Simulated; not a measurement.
**Ab initio dynamics of molten K2Si2O5 (108 atoms)**

What local order and mobility does K2Si2O5 (108 atoms) show in DFT dynamics?

Calculated with an electronic-structure code; Kohn-Sham DFT, PBE, PAW (set soft_2), plane waves.

## (1) Set-up

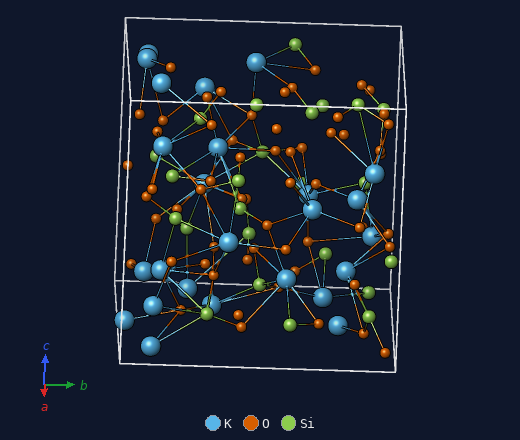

Start, viewed slightly off an axis; potassium blue, oxygen orange, silicon green. Bonds to atoms that aren't drawn are left out. Some periodic images of atoms are drawn too.

The cell holds 108 atoms: 24 K, 60 O and 24 Si. Its edges and angles: a = 12.519 Å, b = 12.519 Å, c = 12.519 Å, α = 90.0°, β = 90.0°, γ = 90.0°. 108 atoms (24 K, 60 O, 24 Si) packed at random in a cube at 2.18 g/cm³ and pushed apart as soft spheres, cations and anions kept from their own kind; a start for melting by ab initio MD, not an equilibrated structure.

What the set-up can't give: The Brillouin zone is sampled at Γ only, in a cell whose shortest periodic width is 13 Å.

## (2) Single point at the start

The forces at the start show how far the geometry lies from a minimum of this functional.

input.yaml reads:

```yaml
crystal:
  lattice:
    - [12.5191, 0.0, 0.0]
    - [0.0, 12.5191, 0.0]
    - [0.0, 0.0, 12.5191]
  atoms:
    - { symbol: K, position: [0.08692, 0.29528, 0.77193] }
    - { symbol: K, position: [0.00579, 0.08857, 0.86584] }
    - { symbol: K, position: [0.91203, 0.11475, 0.19575] }
    - { symbol: K, position: [0.37661, 0.34272, 0.03773] }
    [... 98 atom lines left out ...]
    - { symbol: Si, position: [0.86145, 0.97247, 0.37605] }
    - { symbol: Si, position: [0.15364, 0.51189, 0.55509] }
    - { symbol: Si, position: [0.48366, 0.67516, 0.8128] }
    - { symbol: Si, position: [0.05276, 0.13062, 0.49511] }
    - { symbol: Si, position: [0.76871, 0.31463, 0.12626] }
    - { symbol: Si, position: [0.05354, 0.75828, 0.14362] }
kpoints:
  mp_grid: { grid: [1, 1, 1] }
hamiltonian:
  xc: pbe
scf:
  occupations: { method: fermi_dirac, width: 0.259 }
output:
  forces: true
```

Started as:

```console
> dft run input.yaml --threads 32 --pin off --max-ram 143360MiB --backend cuda --events-out ev --progress --plain --runs-dir out
```

It took 1.8 s on 1 × NVIDIA GB200 with 32 threads of Arm Neoverse V2, shared host; peak memory 1.5 GiB; 4.6 s of CPU time.

That memory is the host's; the program planned up to 4.9 GiB on the GPU. Forces of this run were stored rounded, and per-atom blocks of the log weren't kept.

Numbers from this run:

```yaml
free_energy: -86110.4097 eV
free_energy_per_atom: -797.3186 eV/atom
scf_cycles: 9
r_m_s_force_component: 1.796 eV/Å
longest_force: 6.802 eV/Å
fermi_energy: 3.343 eV
```

The r.m.s. force component of 1.8 eV/Å sets the starting point.

Length of the force by element:

```
element  coordination  atoms  mean length of the force (eV/Å)  spread  least  most
      K           all     24                             1.27   0.353  0.474  1.91
      O           all     60                             2.67    1.23  0.382  6.04
     Si           all     24                             4.22    1.56  0.814  6.80
```

## (3) Melting at 3000 K

The random start is held at a high temperature, to make it forget its packing.

input.yaml, as its differences from that of step 2:

```diff
@@ -15 +15,8 @@
   forces: true
+md:
+  timestep: 1.5
+  n_steps: 580
+  ensemble: nvt_langevin
+  temperature: 3000
+  initial_velocities: maxwell_boltzmann
+  seed: 2544
```

The job ended after 4.6 min (1 × NVIDIA GB200 with 32 threads; peak memory 1.5 GiB; 19 min of CPU time).

That memory is the host's.

The program notes that it switched symmetry off.

Rows from the run:

```
time (fs)  T (K)  potential (meV/atom)
      0.0   2972                   0.0
     63.0   5040                -488.5
    117.0   4783                -729.9
    180.0   4220                -954.5
    243.0   3738               -1049.6
    297.0   3512               -1124.8
    351.0   3155               -1160.5
    414.0   3029               -1193.7
    468.0   3308               -1292.9
    531.0   3410               -1294.3
    579.0   3200               -1365.9
    639.0   3012               -1357.7
    702.0   3031               -1350.8
    756.0   2649               -1357.8
    810.0   2668               -1412.5
    870.0   2809               -1370.7
```

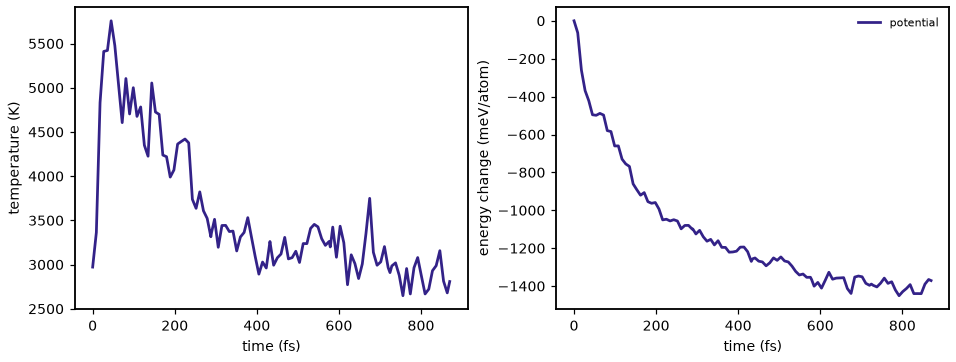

Temperature and energies against time.

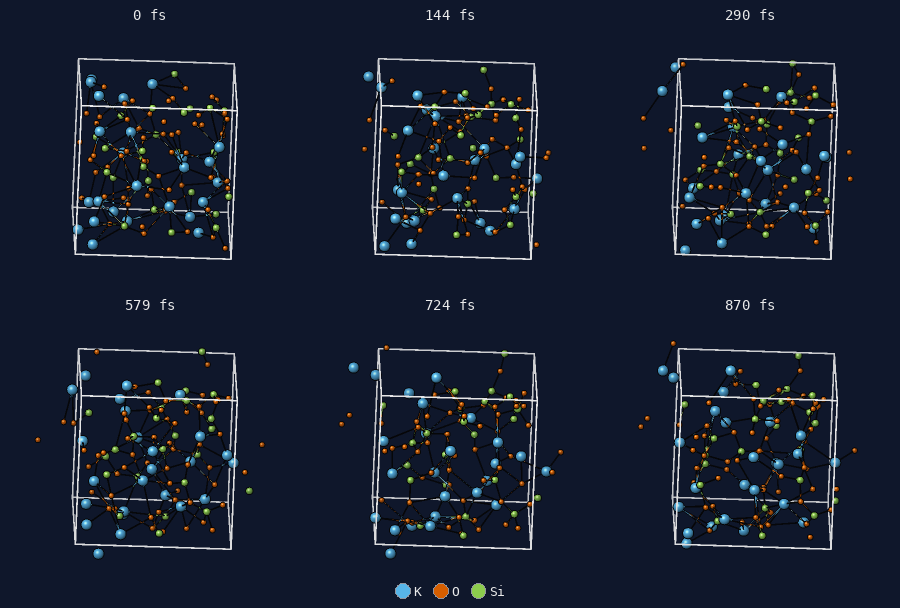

6 frames of the run. Bonds to atoms that aren't drawn are left out.

Mean square displacement from the first frame to the last: K 6.6 Å², O 7.5 Å², Si 4.2 Å².

Table of mean square displacement by time lag:

```
time lag (fs)  K (Å²)   O (Å²)  Si (Å²)
            2  4.7e-4  0.00128   7.2e-4
           56   0.456    0.689    0.368
           92   0.924     1.10    0.619
          146    1.57     1.62    0.944
          200    2.11     2.09     1.24
          236    2.43     2.40     1.44
          290    2.88     2.84     1.68
          344    3.36     3.20     1.86
          380    3.64     3.41     1.96
          435    4.01     3.70     2.08
```

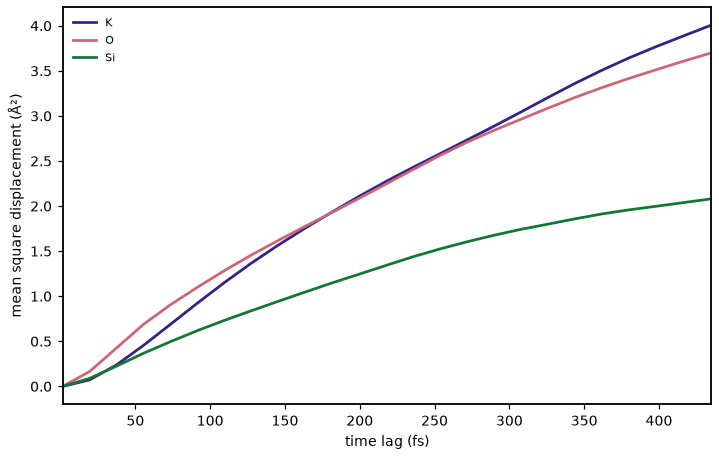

Mean square displacement against time lag.

Over the second half of 870 fs the temperature averages 3085 K with swings of 242 K r.m.s. From first frame to last O has the largest mean square displacement, 7.5 Å² at the end; the farthest move is 6.63 Å. By the end of the lags followed (0.43 ps), the least mobile element has a mean square displacement of 2.1 Å², too little over such short lags to show that the memory of the start is lost. The run spans 0.87 ps, too short for its means to be equilibrium values.

## (4) Brought to 1350 K

A Langevin thermostat brings the cell to the temperature of interest.

input.yaml reads:

```yaml
crystal:
  lattice:
    - [12.5191, 0.0, 0.0]
    - [0.0, 12.5191, 0.0]
    - [0.0, 0.0, 12.5191]
  atoms:
    - { symbol: K, position: [0.8817, 0.30411, 0.68214] }
    - { symbol: K, position: [0.01128, 0.97463, 0.80789] }
    - { symbol: K, position: [0.96095, 0.08032, 0.06445] }
    - { symbol: K, position: [0.34892, 0.45597, 0.90089] }
    [... 98 atom lines left out ...]
    - { symbol: Si, position: [0.88589, 0.78742, 0.4221] }
    - { symbol: Si, position: [0.16035, 0.55302, 0.71785] }
    - { symbol: Si, position: [0.64525, 0.65376, 0.86884] }
    - { symbol: Si, position: [0.20391, 0.04857, 0.69139] }
    - { symbol: Si, position: [0.56764, 0.27879, 0.02879] }
    - { symbol: Si, position: [0.17921, 0.80441, 0.40181] }
kpoints:
  mp_grid: { grid: [1, 1, 1] }
hamiltonian:
  xc: pbe
scf:
  occupations: { method: fermi_dirac, width: 0.116 }
output:
  forces: true
md:
  timestep: 1.5
  n_steps: 420
  ensemble: nvt_langevin
  temperature: 1350
  initial_velocities: maxwell_boltzmann
  seed: 5813
```

It took 3.3 min on 1 × NVIDIA GB200 with 32 threads; peak memory 1.5 GiB.

That memory is the host's.

The trajectory, sampled:

```
time (fs)  T (K)  potential (meV/atom)
      0.0   1338                   0.0
     45.0   1765                -150.2
     82.5   1799                -182.6
    127.5   1600                -240.9
    165.0   1727                -293.1
    210.0   1499                -290.8
    255.0   1424                -311.3
    292.5   1214                -297.1
    337.5   1393                -333.3
    375.0   1344                -325.6
    420.0   1189                -311.8
    465.0   1187                -314.4
    502.5   1367                -323.6
    547.5   1207                -293.4
    585.0   1414                -307.6
    630.0   1386                -316.1
```

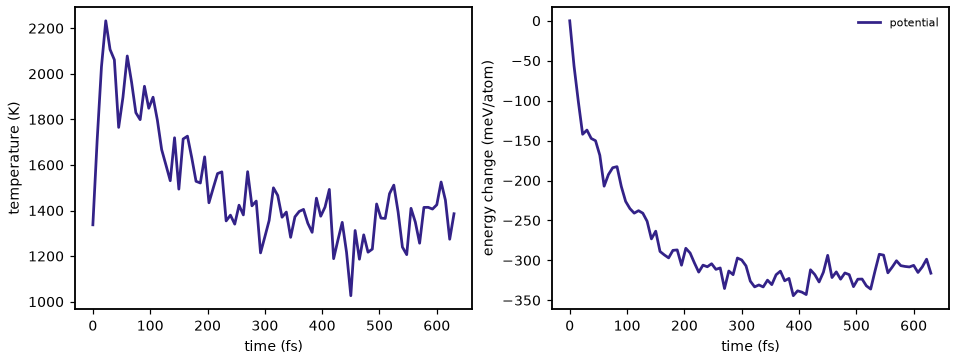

Temperature and energies against time.

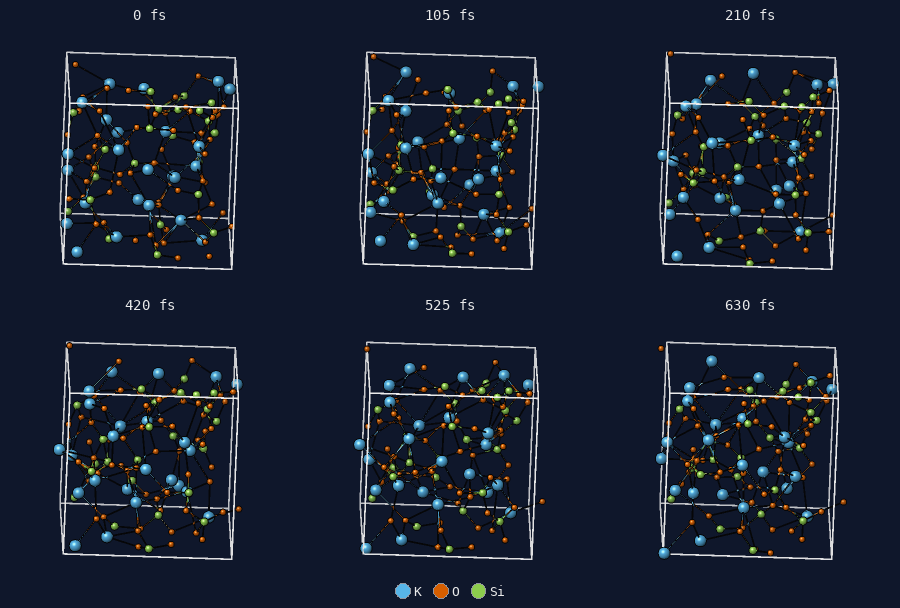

6 frames of the run. Bonds to atoms that aren't drawn are left out.

Mean square displacement from the first frame to the last: K 2.1 Å², O 1.5 Å², Si 0.86 Å².

Table of mean square displacement by time lag:

```
time lag (fs)  K (Å²)  O (Å²)  Si (Å²)
            2  2.0e-4  5.3e-4   3.0e-4
           40   0.120   0.168   0.0767
           66   0.261   0.267    0.115
          105   0.470   0.366    0.173
          144   0.628   0.439    0.228
          171   0.718   0.480    0.251
          210   0.852   0.524    0.282
          249   0.990   0.564    0.311
          274    1.07   0.598    0.336
          315    1.17   0.666    0.378
```

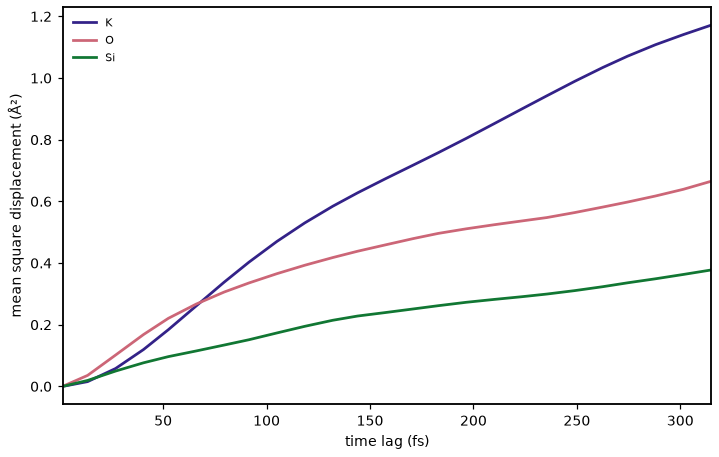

Mean square displacement against time lag.

Over the second half of 630 fs the temperature averages 1353 K with swings of 103 K r.m.s. From first frame to last K has the largest mean square displacement, 2.1 Å² at the end; the farthest move is 2.74 Å. The run spans 0.63 ps, too short for its means to be equilibrium values.

## (5) Liquid at 1350 K

The hot cell is sampled with a Nosé–Hoover thermostat, which disturbs diffusion little, and with stress on.

input.yaml reads:

```yaml
crystal:
  lattice:
    - [12.5191, 0.0, 0.0]
    - [0.0, 12.5191, 0.0]
    - [0.0, 0.0, 12.5191]
  atoms:
    - { symbol: K, position: [0.83496, 0.24472, 0.66511] }
    - { symbol: K, position: [0.97109, 0.99158, 0.73187] }
    - { symbol: K, position: [0.01179, 0.00515, 0.00787] }
    - { symbol: K, position: [0.31721, 0.54541, 0.89846] }
    [... 98 atom lines left out ...]
    - { symbol: Si, position: [0.86854, 0.65037, 0.37855] }
    - { symbol: Si, position: [0.15334, 0.53707, 0.69229] }
    - { symbol: Si, position: [0.53463, 0.6829, 0.88773] }
    - { symbol: Si, position: [0.19728, 0.08612, 0.64976] }
    - { symbol: Si, position: [0.52467, 0.34616, 0.01558] }
    - { symbol: Si, position: [0.12246, 0.81021, 0.40825] }
kpoints:
  mp_grid: { grid: [1, 1, 1] }
hamiltonian:
  xc: pbe
scf:
  occupations: { method: fermi_dirac, width: 0.116 }
output:
  forces: true
  stress: true
md:
  timestep: 1.5
  n_steps: 1700
  ensemble: nvt_nose_hoover
  temperature: 1350
  initial_velocities: maxwell_boltzmann
  seed: 6328
```

The job ended after 11 min (1 × NVIDIA GB200 with 32 threads; peak memory 1.5 GiB; 62 min of CPU time).

That memory is the host's.

The program notes that the SCF threshold is loose for the stress.

The trajectory, sampled:

```
time (fs)  T (K)  potential (meV/atom)  conserved (meV/atom)
      0.0   1350                   0.0                  0.00
    189.0   1290                 -23.5                 -0.09
    346.5   1352                 -37.7                 -0.10
    513.0   1515                 -52.0                 -0.15
    694.5   1299                 -48.2                 -0.36
    864.0   1341                 -68.2                 -0.21
   1042.5   1223                 -89.0                 -0.26
   1215.0   1273                 -82.4                 -0.30
   1377.0   1338                 -71.1                 -0.25
   1539.0   1614                 -89.4                 -0.33
   1728.0   1356                 -93.4                 -0.35
   1863.0   1040                 -65.9                 -0.29
   2052.0   1407                 -83.4                 -0.07
   2214.0   1333                 -99.1                 -0.41
   2376.0   1337                -113.9                 -0.30
   2550.0   1323                -109.5                 -0.36
```

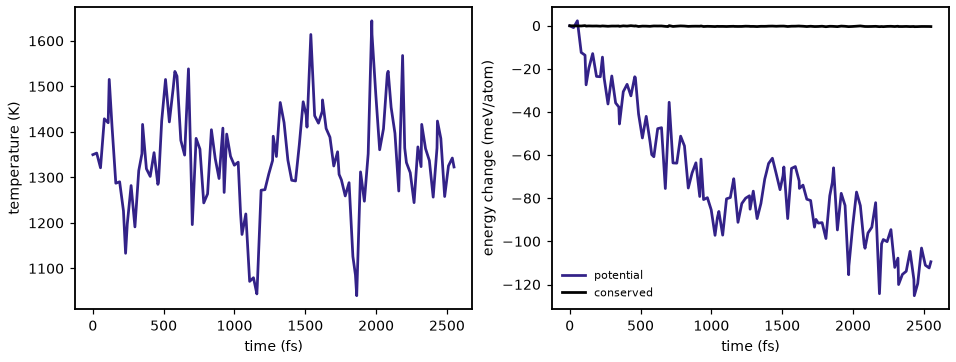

Temperature and energies against time.

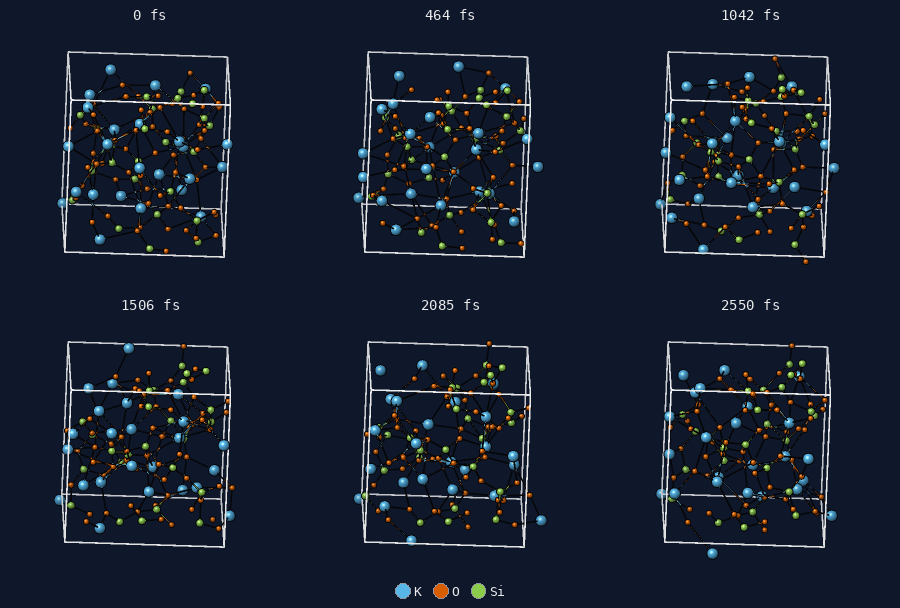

6 frames of the run. Bonds to atoms that aren't drawn are left out.

Mean square displacement from the first frame to the last: K 7.1 Å², O 1.9 Å², Si 1.2 Å².

Mean square displacement against time lag:

```
time lag (fs)  K (Å²)  O (Å²)  Si (Å²)
            2  2.2e-4  4.5e-4   2.5e-4
          106   0.711   0.451    0.211
          213    1.45   0.791    0.413
          320    1.93   0.995    0.543
          372    2.08    1.07    0.585
          478    2.26    1.16    0.621
          585    2.41    1.19    0.627
          690    2.55    1.21    0.634
          796    2.71    1.23    0.649
          903    2.86    1.29    0.705
          956    2.94    1.34    0.743
         1062    3.15    1.47    0.847
         1168    3.38    1.57    0.915
         1275    3.62    1.63    0.955
```

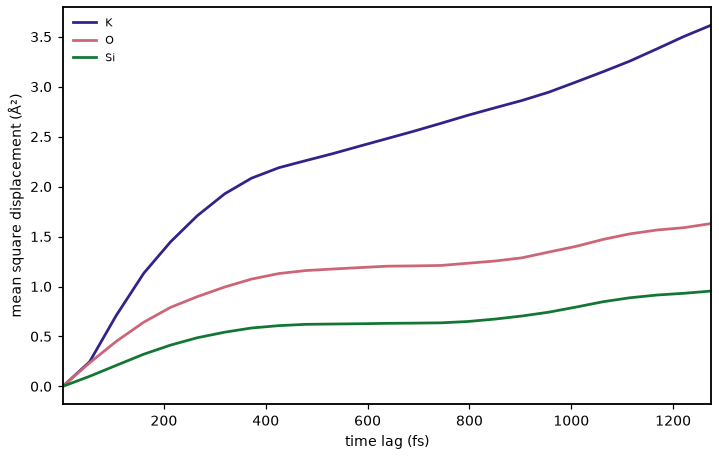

Mean square displacement against time lag.

The vibrational density of states has structure finer than the step of the table below, so its rows give means over 100 cm⁻¹, whole bins alone (the curve runs from 0 to 1495 cm⁻¹). Peaks (cm⁻¹: height): K 73.5: 1.68; O 98.0: 1.06, 187.9: 0.939, 228.7: 1.03, 302.3: 1.03, 441.2: 0.748, 588.2: 0.48, 833.3: 0.364; Si 49.0: 0.346, 81.7: 0.343, 326.8: 0.327, 384.0: 0.278, 433.0: 0.243, 588.2: 0.259, 620.9: 0.282.

From 1361 steps of 1.5 fs, resolution about 16 cm-1. Table of vibrational density of states by wavenumber; means over each step; values in 1e-3 per cm⁻¹:

```
wavenumber (cm⁻¹)        K        O       Si
              100     1.48    0.895    0.289
              200    0.441    0.830    0.193
              300   0.0679    0.871    0.236
              400   0.0199    0.609    0.228
              500  0.00651    0.394    0.186
              600  0.00270    0.372    0.217
              700   9.2e-4    0.207    0.183
              800   4.8e-4    0.273    0.135
              900   2.4e-4    0.261    0.104
             1000   1.7e-4    0.247    0.131
             1100   7.8e-5    0.153   0.0986
             1200   2.6e-5   0.0246   0.0157
             1300   1.3e-5   0.0104  0.00472
             1400   5.5e-6  0.00567  0.00294
```

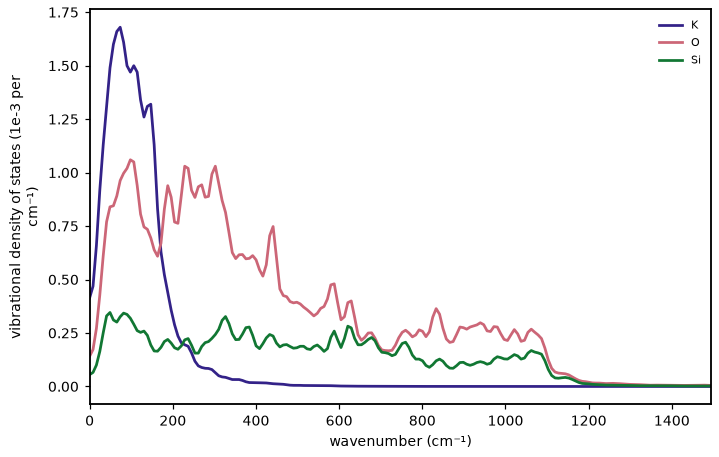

Vibrational density of states, plotted against wavenumber.

Over the second half of 2550 fs the temperature averages 1354 K with swings of 95 K r.m.s. The conserved energy stays within 0.43 meV/atom. From first frame to last K has the largest mean square displacement, 7.1 Å² at the end; the farthest move is 6.22 Å. By the end of the lags followed (1.27 ps), the least mobile element has a mean square displacement of 0.95 Å². The potential energy still drifts by -27 meV/atom between the last two quarters, so the cell isn't at equilibrium and its averages are those of a relaxing fluid. The slope of the later half of the mean square displacement gives diffusion coefficients of about 2.9e-5 cm²/s (K); over so short a run these are rough. The vibrational density of states (K) has its highest peak at 73.5 cm⁻¹. The run spans 2.55 ps, short against slow rearrangements.

(Continued in part 2 of 2.)

[Logs are printed without paths, hosts, clocks, repeated set-up lines and the standing remarks that a program may print on its own settings, such as how far it seeks lower states.]

[Hosts, paths, dates, database ids (printed as entryN), source tags and the programs' standing remarks are cut or masked in the printed files.]
